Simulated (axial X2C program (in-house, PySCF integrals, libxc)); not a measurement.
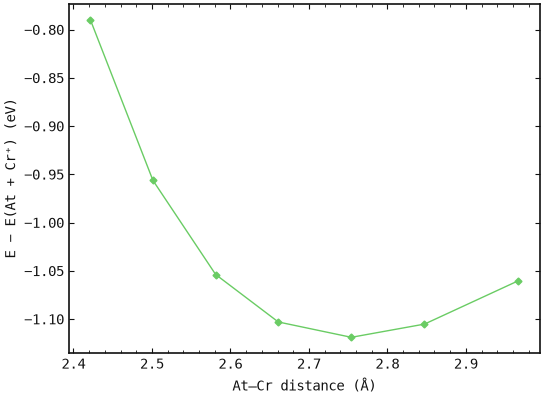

*Energy at 7 bond lengths, for one set of occupations held fixed; the line joins the points.*

A polynomial of degree 5 through 7 points gives rₑ = 2.751 Å, ωₑ = 149.3 cm⁻¹, ωₑxₑ = 0.72 cm⁻¹ and Bₑ = 0.05350 cm⁻¹. The minimum lies 1.12 eV below At + Cr⁺, each computed as one determinant at the same level.

# Run report: AtCr⁺, relativistic diatomic calculation

- system: AtCr⁺, single determinant with Ω = 1.
- method: BHandHLYP, two-component X2C with atomic mean-field Coulomb and Gaunt terms, At dyall-cv3z, Cr dyall-cv3z (cores contracted) (axial X2C program (in-house, PySCF integrals, libxc))

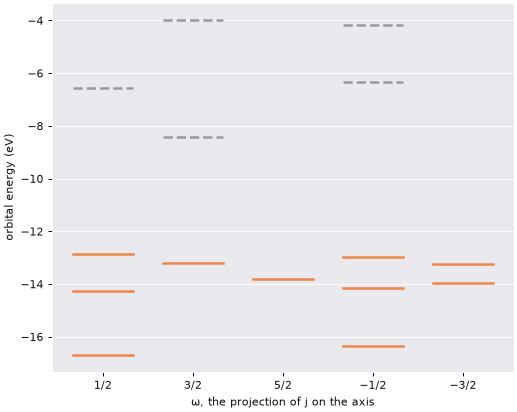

*Orbital energies near the frontier at 2.66 Å, filled (solid) and empty (dashed).*

The highest filled spinor (1/2; 44 % At p, 34 % Cr d) lies at −12.87 eV, the lowest empty one (3/2; 79 % At p, 15 % Cr d) at −8.41 eV.

These pictures come from the run below.

### The input
```
{"zs": [85, 24], "q": 1, "bas": ["dyall-cv3z", "dyall-cv3z"], "levels": ["PBE0", "HF", "BHandHLYP"], "cc": true, "r0": 2.69, "thr": -1.0, "nmax": 90, "npts": 10, "nst": 2, "ntry": 6}
```

The line is the task of a batch: nuclear charges, charge, bases, the levels to run, a first guess of the distance and further settings. This report covers BHandHLYP with spin-orbit coupling. The log is that of the reference distance 2.661 Å.

Launched within a batch (the task file carries these settings):
```bash
python <driver script> task.json out
```

### Output
```
two-component X2C + atomic mean field  BHandHLYP
basis functions 256  fitting functions 1428  grid points 5808
iter        total energy     max residual
   1     -23934.942938923     3.06e-01
   2     -23934.947621061     1.08e-02
   3     -23934.947234204     1.72e-02
   4     -23934.948524062     4.87e-03
   5     -23934.948655360     2.40e-03
   6     -23934.948786261     1.50e-03
   7     -23934.948852181     5.66e-04
   8     -23934.948866823     2.46e-04
   9     -23934.948870897     1.63e-04
  10     -23934.948872051     7.75e-05
  11     -23934.948872326     2.70e-05
  12     -23934.948872356     6.68e-06
  13     -23934.948872359     2.65e-06
  14     -23934.948872359     1.14e-06
converged
one-electron -33441.56781701  Coulomb 9594.30538516  exact exchange -231.39570486  xc functional -238.74155594  nuclear repulsion 405.68264197  atomic mean-field constant -23.23182167
```

### The points of the curve

```csv
R (Å),E (hartree),"dipole (D; origin at the first atom, positive when the second is positive)",highest filled (eV),lowest empty (eV)
2.421,−23934.937358,9.39,−13.09,−8.36
2.501,−23934.943481,9.50,−13.06,−8.39
2.581,−23934.947065,9.59,−12.98,−8.41
2.661,−23934.948872,9.69,−12.87,−8.41
2.754,−23934.949457,9.85,−12.74,−8.39
2.847,−23934.948954,10.07,−12.64,−8.35
2.967,−23934.947301,10.45,−12.54,−8.27
```

### Summary

| quantity | value |
| --- | --- |
| outcome | converged |
| bond length rₑ | 2.751 Å |
| ωₑ | 149.3 cm⁻¹ |
| energy at the minimum | −23934.94946 hartree |
| depth below the fragments | 1.12 eV |
| hardware | 1 thread of Arm Neoverse V1, 24 GiB of memory available, shared host |
| wall time | 15 s |

### Notes

Limits: 7 of the 10 points asked for were kept.
